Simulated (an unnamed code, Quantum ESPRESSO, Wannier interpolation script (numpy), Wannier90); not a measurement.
# free-standing triangular Os monolayer, spacing 2.904 A: intrinsic Hall effects

Wanted: a Wannier model of free-standing triangular Os monolayer, spacing 2.904 A with spin–orbit coupling, checked against the run, and its Hall response.

Program: the unnamed code. Level of theory: PBE, plane waves, spinors with spin–orbit coupling; Wannier interpolation. Results are calculated unless marked as measured.

## (1) Starting point

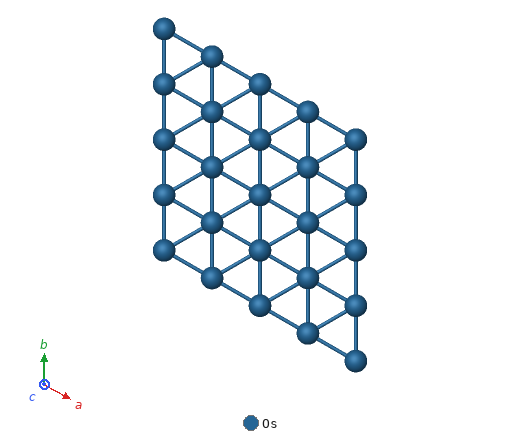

The cell as given, from above (osmium blue). 4×4×1 cells are drawn. Some periodic images of atoms are drawn too.

The cell holds 1 atom: 1 Os. Cell: a = 2.904 Å, b = 2.904 Å, c = 14.000 Å, α = 90.0°, β = 90.0°, γ = 120.0°. model lattice. Vacuum lies along c.

 

## (2) Self-consistent run

Without spin–orbit coupling the anomalous Hall conductivity of a collinear magnet vanishes, so the run uses two-component states. It also sets the energy scale for the windows of the Wannier step. With the coupling on, the direction of the moments lowers the symmetry and decides which components may be finite. A path through the zone is solved too, as a test for the model.

Starting order: parallel moments, majority spin along (0.00, 0.00, 1.00).

The input, input.yaml:

```yaml
crystal:
  lattice:
    - [2.904, 0.0, 0.0]
    - [-1.452, 2.514938, 0.0]
    - [0.0, 0.0, 14.0]
  atoms:
    - { symbol: Os, position: [0.0, 0.0, 0.5], spin: 1.0, spin_axis: [0.0, 0.0, 1.0] }
kpoints:
  mp_grid: { grid: [8, 8, 1] }
  band_path:
    path:
      - [0.0, 0.0, 0.0]
      - [0.499999983, 2.26e-08, 0.0]
      - [0.333333322, 0.3333333672, 0.0]
      - [0.0, 0.0, 0.0]
    npoints: 15
scf:
  occupations: { method: fermi_dirac, width: 0.05 }
  n_extra_bands: 12
  max_iter: 120
hamiltonian:
  xc: pbe
  pseudopotentials: { kind: nc_fr }
magnetization:
  noncollinear: true
  spin_orbit: true
basis:
  ecutwfc: 810.0
output:
  write_bands: true
  eigenvalues: true
checkpoint:
  write: ck
```

Run with:

```console
$ dft run input.yaml --threads 2 --pin off --max-ram 6144MiB --backend cpu --events-out ev --progress --plain --runs-dir out
```

Numbers of over 12 decimals in the logs are rounded to 6 here.

The program printed:

```text
Warning: basis.ecutwfc = 810 eV is below the records' recommended 1006.821291 eV, and the density's cutoff is lower with it unless basis.ecutrho_ratio is high enough to keep the records' density cutoff: compare with a run at a higher cutoff
scf.n_extra_bands = 12 over 16 filled bands (N_el = 16.0): the run solves 28 bands
Engine: dft, aarch64-unknown-linux-gnu
Pseudopotentials: kind: nc_fr
Pseudopotential: Os, nc_fr, valence charge 16, recommended cutoff 1006.821291 eV (normal), Os.nc_fr.paw (PseudoDojo's, or run here from an input of PseudoDojo's: the run reads no file of this project's for it)
Functional definition: PBE
  parameter kappa = 0.804
  parameter beta = 0.066725
  exchange = pbe_x(kappa = kappa, mu = beta*pi^2/3)
  correlation = pbe_c(beta = beta)
Crystal: 1 atoms, lattice volume = 102.247 Å³
Basis set: ecut = 810 eV, 5357 PW (Γ)
Bands: 28, of which v1, the nominal top of the filled ones, is band 16 counted from 1 (15 counted from 0)
Symmetry: 12 space group operations + 12 with time reversal
Magnetic group: BNS 191.240 (UNI 1470), of the structure as read, at distance tolerance 4.7e-5 Å
k-points: 10 of 64 (time reversal used)
Projection manifold: j_resolved (fully-relativistic pseudo-atomic orbitals)
Non-local potential: Os, projectors of the file, l = 0: 2, l = 1: 4, l = 2: 4, l = 3: 4
Initial density: superposition of atomic densities (neutral atoms: chi_scale 0, normalization atom)
Starting moments: Σ|m| = 1 μB on 1 of 1 site
Initial wavefunctions: pseudopotential atomic-orbital guess
Functional: x = pbe(κ = 0.804, μ = 0.219515), c = pbe(β = 0.066725)
iter 1 solved again at ethr=1.81e-3 eV; its pass at ethr=3.10e-3 eV (dr2=2.90e-1 eV) is discarded
SCF iter   1: F=—  HF=-2755.053741 eV  |F-HF|=—  |Δ(HF+E_count)|=         —  Δρ=2.09e-2  dr2=3.13e-1  dr2_m=1.04e-1  ethr=1.81e-3  |M|=1.00e0 ∫|m|=1.01e0 μB  |m|>n=1.4e-1 m-floor=1.4e-1 τ_xc=0.0e0 mc-row=1.4e-1  β_m=0.30  ⟨swp⟩=2.2  Hψ=2309  notcnv=0
preconditioner: auto → none  [metal: Δε(μ)=0.103 eV  Ē_g=7.870 eV  σ=0.050 eV  W_gap=0.43  n_scr=8 (ndim 8)  ℏωp=10.4 eV  f_vac=0.672  D(μ)=1.83/eV (n_scr^D=8)  sad-step TF]
SCF iter   2: F=—  HF=-2755.034036 eV  |F-HF|=—  |Δ(HF+E_count)|=   1.97e-2  Δρ=1.49e-2  dr2=1.43e-1  dr2_m=5.61e-2  ethr=1.81e-3  |M|=1.13e0 ∫|m|=1.14e0 μB  |m|>n=6.5e-2 m-floor=6.5e-2 τ_xc=2.9e-3 mc-row=6.5e-2 uncertified=12  β_m=1.00  ⟨swp⟩=1.8  Hψ=320  notcnv=0
SCF iter   3: F=—  HF=-2755.056871 eV  |F-HF|=—  |Δ(HF+E_count)|=   2.28e-2  Δρ=8.33e-3  dr2=1.54e-2  dr2_m=2.59e-2  ethr=8.93e-4  |M|=1.34e0 ∫|m|=1.36e0 μB  |m|>n=5.5e-3 m-floor=5.5e-3 τ_xc=9.3e-3 mc-row=5.5e-3 uncertified=2342  β_m=1.00  ⟨swp⟩=2.8  Hψ=548  notcnv=0  defer=2
SCF iter   4: F=—  HF=-2755.082985 eV  |F-HF|=—  |Δ(HF+E_count)|=   2.61e-2  Δρ=5.92e-3  dr2=1.59e-3  dr2_m=1.64e-2  ethr=9.60e-5  |M|=1.50e0 ∫|m|=1.53e0 μB  |m|>n=0.0e0 m-floor=0.0e0 τ_xc=2.0e-2 mc-row=0.0e0 uncertified=18284  β_m=1.00  ⟨swp⟩=2.8  Hψ=556  notcnv=0  defer=49
SCF iter   5: F=—  HF=-2755.098486 eV  |F-HF|=—  |Δ(HF+E_count)|=   1.55e-2  Δρ=4.56e-3  dr2=2.14e-3  dr2_m=1.07e-2  ethr=9.94e-6  |M|=1.62e0 ∫|m|=1.65e0 μB  |m|>n=2.1e-4 m-floor=2.1e-4 τ_xc=3.2e-2 mc-row=2.1e-4 uncertified=16745  β_m=1.00  ⟨swp⟩=2.8  Hψ=523  notcnv=0  defer=49
SCF iter   6: F=—  HF=-2755.106919 eV  |F-HF|=—  |Δ(HF+E_count)|=   8.43e-3  Δρ=2.95e-3  dr2=2.31e-3  dr2_m=6.09e-3  ethr=9.94e-6  |M|=1.70e0 ∫|m|=1.73e0 μB  |m|>n=1.7e-3 m-floor=1.7e-3 τ_xc=4.3e-2 mc-row=1.7e-3 uncertified=19080  β_m=1.00  ⟨swp⟩=2.3  Hψ=422  notcnv=0  defer=47
SCF iter   7: F=—  HF=-2755.156742 eV  |F-HF|=—  |Δ(HF+E_count)|=   4.98e-2  Δρ=1.25e-2  dr2=1.63e-1  dr2_m=1.08e-2  ethr=9.94e-6  |M|=1.54e0 ∫|m|=1.59e0 μB  |m|>n=1.2e-1 m-floor=1.2e-1 τ_xc=5.3e-2 mc-row=1.2e-1 uncertified=26182  β_m=0.30  ⟨swp⟩=4.5  Hψ=774  notcnv=0  defer=47
SCF iter   8: F=—  HF=-2755.110831 eV  |F-HF|=—  |Δ(HF+E_count)|=   4.59e-2  Δρ=2.10e-3  dr2=1.61e-4  dr2_m=3.02e-3  ethr=9.94e-6  |M|=1.69e0 ∫|m|=1.73e0 μB  |m|>n=1.1e-1 m-floor=2.0e-1 τ_xc=6.3e-2 mc-row=2.0e-1 uncertified=17682  β_m=1.00  ⟨swp⟩=3.7  Hψ=849  notcnv=0  defer=46
SCF iter   9: F=—  HF=-2755.113624 eV  |F-HF|=—  |Δ(HF+E_count)|=   2.79e-3  Δρ=1.68e-3  dr2=1.10e-4  dr2_m=1.92e-3  ethr=1.01e-6  |M|=1.73e0 ∫|m|=1.77e0 μB  |m|>n=7.7e-2 m-floor=1.4e-1 τ_xc=7.3e-2 mc-row=1.4e-1 uncertified=17820  β_m=1.00  ⟨swp⟩=2.5  Hψ=429  notcnv=0  defer=46
SCF iter  10: F=—  HF=-2755.115101 eV  |F-HF|=—  |Δ(HF+E_count)|=   1.48e-3  Δρ=1.37e-3  dr2=2.65e-4  dr2_m=1.12e-3  ethr=6.86e-7  |M|=1.76e0 ∫|m|=1.80e0 μB  |m|>n=6.2e-2 m-floor=1.1e-1 τ_xc=7.5e-2 mc-row=1.1e-1 uncertified=19430  β_m=1.00  ⟨swp⟩=2.7  Hψ=494  notcnv=0  defer=46
SCF iter  11: F=—  HF=-2755.115795 eV  |F-HF|=—  |Δ(HF+E_count)|=   6.94e-4  Δρ=1.14e-3  dr2=2.13e-5  dr2_m=6.58e-4  ethr=6.86e-7  |M|=1.77e0 ∫|m|=1.81e0 μB  |m|>n=3.7e-2 m-floor=6.3e-2 τ_xc=7.9e-2 mc-row=6.3e-2 uncertified=22352  β_m=1.00  ⟨swp⟩=2.1  Hψ=377  notcnv=0  defer=46
SCF iter  12: F=—  HF=-2755.116288 eV  |F-HF|=—  |Δ(HF+E_count)|=   4.92e-4  Δρ=9.43e-4  dr2=2.14e-5  dr2_m=4.32e-4  ethr=1.33e-7  |M|=1.78e0 ∫|m|=1.82e0 μB  |m|>n=2.0e-2 m-floor=3.4e-2 τ_xc=8.1e-2 mc-row=3.4e-2 uncertified=23362  β_m=0.30  ⟨swp⟩=3.1  Hψ=493  notcnv=0  defer=46
Mixer restart at iter 12: flushing history
spin-set hold released at iteration 12 (site moments contracting): the magnetisation degrees of freedom join the quasi-Newton model from the next iteration; the mixer history was flushed
SCF iter  13: F=—  HF=-2755.116541 eV  |F-HF|=—  |Δ(HF+E_count)|=   2.53e-4  Δρ=7.83e-4  dr2=2.50e-6  dr2_m=2.95e-4  ethr=1.33e-7  |M|=1.78e0 ∫|m|=1.82e0 μB  |m|>n=6.3e-3 m-floor=7.4e-3 τ_xc=8.3e-2 mc-row=7.4e-3 uncertified=23872  β_m=0.56  ⟨swp⟩=2.0  Hψ=374  notcnv=0  defer=46
SCF iter  14: F=—  HF=-2755.117061 eV  |F-HF|=—  |Δ(HF+E_count)|=   5.20e-4  Δρ=2.24e-4  dr2=4.28e-5  dr2_m=2.71e-5  ethr=1.56e-8  |M|=1.78e0 ∫|m|=1.83e0 μB  |m|>n=0.0e0 m-floor=0.0e0 τ_xc=9.1e-2 mc-row=0.0e0 uncertified=160  β_m=0.54  ⟨swp⟩=4.2  Hψ=677  notcnv=0  defer=46
SCF iter  15: F=—  HF=-2755.117091 eV  |F-HF|=—  |Δ(HF+E_count)|=   3.03e-5  Δρ=4.79e-5  dr2=8.34e-7  dr2_m=3.42e-7  ethr=1.56e-8  |M|=1.78e0 ∫|m|=1.83e0 μB  |m|>n=0.0e0 m-floor=0.0e0 τ_xc=9.4e-2 mc-row=0.0e0 uncertified=17378  β_m=0.60  ⟨swp⟩=3.7  Hψ=613  notcnv=0  defer=46
SCF iter  16: F=—  HF=-2755.117092 eV  |F-HF|=—  |Δ(HF+E_count)|=   2.15e-7  Δρ=1.33e-5  dr2=3.08e-8  dr2_m=1.01e-7  ethr=6.25e-10  |M|=1.78e0 ∫|m|=1.83e0 μB  |m|>n=0.0e0 m-floor=0.0e0 τ_xc=9.4e-2 mc-row=0.0e0 uncertified=8612  β_m=0.80  ⟨swp⟩=10.7  Hψ=1777  notcnv=0
SCF iter  17: F=—  HF=-2755.117092 eV  |F-HF|=—  |Δ(HF+E_count)|=   1.26e-7  Δρ=4.48e-6  dr2=3.93e-9  dr2_m=9.67e-9  ethr=1.92e-10  |M|=1.78e0 ∫|m|=1.83e0 μB  |m|>n=0.0e0 m-floor=0.0e0 τ_xc=9.4e-2 mc-row=0.0e0  β_m=0.90  ⟨swp⟩=5.4  Hψ=913  notcnv=0
SCF iter  18: F=-2755.117092 eV  HF=-2755.117092 eV  |F-HF|=2.50e-11  |Δ(HF+E_count)|=   1.17e-8  Δρ=1.76e-6  dr2=6.66e-10  dr2_m=7.37e-10  ethr=2.45e-11  |M|=1.78e0 ∫|m|=1.83e0 μB  |m|>n=0.0e0 m-floor=0.0e0 τ_xc=9.4e-2 mc-row=0.0e0  ⟨swp⟩=5.2  Hψ=909  notcnv=0
SCF 1 converged in 18 iterations: F = -2755.117092 eV  dr2 = 6.66e-10
NSCF: frozen V_eff on 46 k-points
SCF converged after 18 iterations
Magnetization: |M| = 1.7801 μB,  M = (-0.0000, +0.0000, +1.7801) μB
Absolute magnetization: 1.8311 μB (∫|m|)
  site 0: m = (-0.0000, +0.0000, +1.4473) μB, |m| = 1.4473 μB  (R = 1.20 Å)
Free energy (F): -2755.117092 eV
Harris-Foulkes:  -2755.117092 eV  (|F-HF|=2.50e-11)
Internal energy: -2755.111386 eV  (E = F + TS)
E sigma→0 (E₀):  -2755.114239 eV
Entropy (-TS):   -0.005705 eV (-5.705 meV/atom)
Fermi energy:    -1.053063 eV
--- Per-component energies (eV) ---
  E_band       = -478.992466
  E_kinetic    = 756.396970
  E_local      = -7249.861094  (includes V_loc(G=0)·N_el)
  E_nonlocal   = 147.713465
  E_hartree    = 3123.065122
  E_xc         = -558.125890
  E_vxc        = -379.370552  (∫ρ·V_xc dr)
  E_ewald      = 1025.700040
  E_smearing   = -0.005705  (= −TS)
  E_closure    = 0.000000  (closes the sum)
  Σ components = -2755.117092   (vs F -2755.117092, Δ=0.00e0)
--- Band table (eV; the first three rows and the last of 10) ---
  k-point 0: bands = [... 12 lower, -2.4519, -2.2788, -2.1981, -1.5211, -0.6443, -0.3793, -0.1477, 0.2250, ... 8 higher]
  k-point 1: bands = [... 12 lower, -2.5351, -2.2926, -2.1076, -1.4342, -1.3101, -0.8655, -0.5764, 0.4145, ... 8 higher]
  k-point 2: bands = [... 12 lower, -2.8422, -2.5923, -1.9490, -1.4526, -1.1349, -0.6963, -0.2556, 0.1945, ... 8 higher]
  k-point 9: bands = [... 12 lower, -2.5389, -2.3936, -1.9092, -1.7240, -1.3451, -0.0966, 4.1938, 4.9480, ... 8 higher]
```

It took 42 s on 2 threads of Arm Neoverse V2, shared host; peak memory 0.64 GiB.

This step gave:

```
Fermi energy  : -1.053 eV
magnetization : 1.780 μB
```

Spin moment about the atom, smooth weight 0.5 Å wide by atom:

| atom | x (μB) | y (μB) | z (μB) | size |
| --- | --- | --- | --- | --- |
| Os1 | 0.00 | 0.00 | 1.21 | 1.21 |

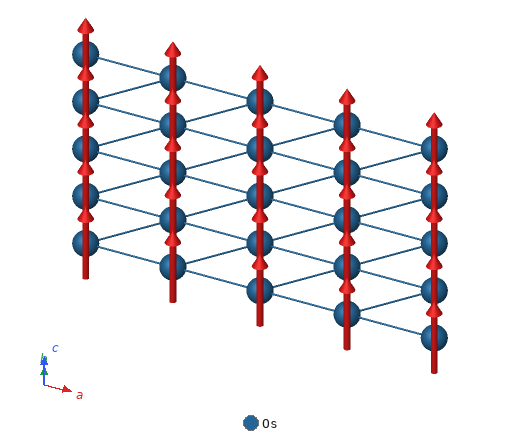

Spin moment about the atom, smooth weight 0.5 Å wide as arrows, the longest 1.21 μB. 4×4×1 cells are drawn. Some periodic images of atoms are drawn too.

The run ends ferromagnetic, in the typed pattern.

The cutoff lies under the one recommended for these potentials, to save time; total energies need not be converged at it.

## (3) Wannier functions

The dense sums are done on a tight-binding model made from this coarse mesh. The frozen window covers the Fermi energy, where the model has to be best; the outer window reaches high to give the trial orbitals states to project on.

Trial orbitals: Os 6s, Os 6p and Os 5d (18 spinor functions). The windows are counted from the Fermi energy of the run before: outer to 38.0 eV above it, frozen to 3.0 eV.

input.yaml, the sections that differ from step 2:

```yaml
kpoints:
  mp_grid: { grid: [8, 8, 1] }
checkpoint:
  read: ck
  post_process_only: true
output:
  wannier:
    kmesh: [5, 5, 1]
    projections:
      - { species: Os, l: s, shell: 6 }
      - { species: Os, l: p, shell: 6 }
      - { species: Os, l: d, shell: 5 }
    seedname: w
    disentanglement:
      window: [-7.58, 36.95]
      frozen_window: [-7.58, 1.95]
      conv_tol: 1.0e-07
      mix: 1.0
    minimise: true
    conv_tol: 1.0e-05
    max_iter: 1500
    write_tb: true
    ahc: { kmesh: [20, 20, 1], sigma_tolerance_s_per_cm: 10.0 }
# crystal, scf, hamiltonian, magnetization, basis: as in step 2
```

The program printed:

```text
[...]
Os: the file doesn't list 6p, so it is added from the neutral free atom
[...]
Crystal: 1 atoms, lattice volume = 102.247 Å³
Basis set: ecut = 810 eV, 5357 PW (Γ)
Bands: 28, of which v1, the nominal top of the filled ones, is band 16 counted from 1 (15 counted from 0)
Symmetry: 12 space group operations + 12 with time reversal
[...]
k-points: 10 of 64 (time reversal used)
Projection manifold: j_resolved (fully-relativistic pseudo-atomic orbitals)
[...]
Stability of the state it starts from, as read at its close in the noncollinear treatment: not read negative (Ritz values of 1 − χ₀K, real part plus size of imaginary part, from 0.58 to 0.59, by its mixing steps under the symmetry group of the SCF that read it)
Starting moments: Σ|m| = 1 μB on 1 of 1 site; this step starts from the density that it was given
[...]
NSCF: frozen V_eff on 10 k-points
SCF 1: post-processed at a frozen density
[...]
the Wannier pass solved 7 of the 25 points of its mesh, and has the states at the others by symmetry: states obtained by the crystal's operations at points that were solved too leave a residual of 2.58e-13 eV (read by the count's bands and the next), within 1.11e-5 eV
[...]
post-processed at a frozen density (a non-self-consistent diagonalisation pass)
Frozen density: held to its close (this run's Kohn–Sham map moves it by 1.002 times the closing residual that it is held to, a close tighter than 2.5e-8 e/Å³ being held as that figure; up to 4 times is held)
Magnetization: |M| = 1.7801 μB,  M = (-0.0000, -0.0000, +1.7801) μB
Absolute magnetization: 1.8311 μB (∫|m|)
  site 0: m = (-0.0000, +0.0000, +1.4473) μB, |m| = 1.4473 μB  (R = 1.20 Å)
Free energy (F): -2755.117092 eV
[...]
Internal energy: -2755.111386 eV  (E = F + TS)
E sigma→0 (E₀):  -2755.114239 eV
Entropy (-TS):   -0.005705 eV (-5.705 meV/atom)
Fermi energy:    -1.053063 eV
[...]
--- Band table (eV; the first three rows and the last of 10) ---
  k-point 0: bands = [... 12 lower, -2.4519, -2.2788, -2.1981, -1.5211, -0.6443, -0.3793, -0.1477, 0.2250, ... 8 higher]
  k-point 1: bands = [... 12 lower, -2.5351, -2.2926, -2.1076, -1.4342, -1.3101, -0.8655, -0.5764, 0.4145, ... 8 higher]
  k-point 2: bands = [... 12 lower, -2.8422, -2.5923, -1.9490, -1.4526, -1.1349, -0.6963, -0.2556, 0.1945, ... 8 higher]
  k-point 9: bands = [... 12 lower, -2.5389, -2.3936, -1.9092, -1.7240, -1.3451, -0.0966, 4.1938, 4.9480, ... 8 higher]
Wannier search: line search 1 of at most 1500: gauge-dependent spread (as the search counts it) 11.1586231 Å², largest recent change 2.3e0 Å² and fall left 7.3e-2 Å² against conv_tol 1.0e-5 Å², 0 stops escaped
WARN: <dir> by an estimate from the overlaps, the levels of the selected subspace lie 0.025 eV from the frozen bands on average, midway between mesh points. Up to 0.02 eV counts as a good interpolation. More projections, another frozen window or a finer output.wannier.kmesh can bring them closer
WARN: <dir> 116 periodic images of 116 elements of H(R) lie 4.88e-4 to 1.95e-3 Å beyond their element's nearest image, near the 9.77e-4 Å window within which an element is shared among its images; whether they share it moves the interpolated H(k) by 8.1e-3 eV (Frobenius norm, root mean square over the Brillouin zone); at the model's own mesh points H(k) does not change
```

The job ended after 3.5 min (2 threads; peak memory 1.6 GiB; 6.8 min of CPU time).

Read from the output:

```
gauge-invariant spread                         : 16.86 Å²
total spread                                   : 21.19 Å²
line searches of the spread                    : 47
subspace iterations                            : 92
mean miss of frozen states between mesh points : 0.02453 eV
```

w.ahc.toml

```text
mesh = [20, 20, 1]
sigma_tolerance_s_per_cm = 10.0
# the errors of sigma are of its sum over the zone: they say nothing of the Wannier model that is summed
dis_n_iter = 92
dis_converged = true
minimise_n_iter = 47
minimise_converged = true
minimise_end = "settled"
b_vectors_match_mmn = true
fermi_source = "both-meshes"

[[fermi]]
fermi_ev = -1.0163
sigma_source = "wannier-interpolation"
sigma_s_per_cm = [-0.0223, -0.0420, -310.7796]

[fermi.scan]
fermi_ev = -1.0163
bz_sum = "stratified"
sigma_s_per_cm = [-0.0223, -0.0420, -310.7796]
sigma_error_s_per_cm = [0.0217, 0.0212, 1.5491]
stratified_sigma_s_per_cm = [-0.0223, -0.0420, -310.7796]
stratified_standard_error_s_per_cm = [0.0217, 0.0212, 1.5491]
near_crossing_error_s_per_cm = 1.0267
filled_states_min_max = [6, 10]
cells_refined = 0

[fermi.scan.terms_ang2]
omega_bar = [0.0000, -0.0000, -0.0019]
d_a = [0.0000, 0.0001, 0.0097]
d_d = [0.0000, 0.0000, 1.2976]
```

(Part 1 of 2 ends here.)

[Logs and program files are shortened in this print: banners, set-up blocks, solver, clock and traceback lines can be left out without a mark of their own.]

[Logs are printed without paths, hosts, clocks, repeated set-up lines and the standing remarks that a program may print on its own settings, such as how far it seeks lower states.]

[Hosts, paths, dates, database ids (printed as entryN), source tags and the programs' standing remarks are cut or masked in the printed files.]

[Where a cell is said to come from a database of computed structures, the database is the Materials Project.]

[Lattice constants of own cells that a recipe calls measured were typed without a cited source.]

[This study's Quantum ESPRESSO runs used version 7.5.]
